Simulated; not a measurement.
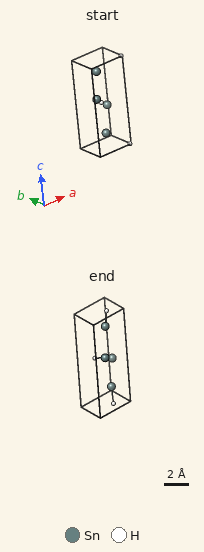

The structure of a crystal of Sn2H (a generated structure, set up in P1) (coarse preliminary run) before (top) and after (bottom) a relaxation, at one scale.

The picture is a ball-and-stick view of the cell of the calculation, reduced to other axes, seen slightly off an axis. Lengths and directions refer to the drawn axes.

All numbers below come from an electronic-structure code, DFT PBE, scalar-relativistic, plane waves, PAW. Set-up: plane-wave cutoff 420 eV; k-point mesh 6 × 6 × 6; occupations gaussian; smearing width 0.2 eV; no spin polarisation; cell and atoms relaxed; force threshold 0.025 eV/Å; at most 60 steps.

Question: Summarise the run.

Answer: The run was cut off at its time limit before the relaxation converged, so the last structure is only a point on the way. An H atom moves most relative to the cell: 1.50 Å roughly along [−2 3 0]. Largest moves by element: H 1.50 Å, Sn 0.67 Å. The volume changes by +11.0 %, with a 4.326 → 4.636 Å (+7.2 %), b 4.430 → 4.804 Å (+8.4 %), c 7.617 → 8.058 Å (+5.8 %), α 74.9° → 70.8°, β 75.4° → 69.0°, γ 61.0° → 54.9°. Near-neighbour distances that change, for instance: H–Sn 2.603 → 1.891 Å, H–Sn 2.595 → 1.963 Å, H–Sn 2.570 → 1.986 Å, H–Sn 2.675 → 2.097 Å. New near contacts form: H–Sn (2.57 → 1.99 Å), H–Sn (2.59 → 1.96 Å), H–Sn (2.60 → 1.89 Å), H–Sn (2.67 → 2.10 Å). The space group stays P1 (No. 1). The energy falls by 1.369 eV per cell of the calculation in 10 geometry steps. Largest force component: 0.26 eV/Å at the start, 0.28 eV/Å at the end. The pressure goes from 0.68 to 0.07 GPa. The run took 9.7 min on 1 thread of Intel(R) Xeon(R) Processor @ 2.70GHz, with other jobs on the host, peak memory 0.62 GiB.
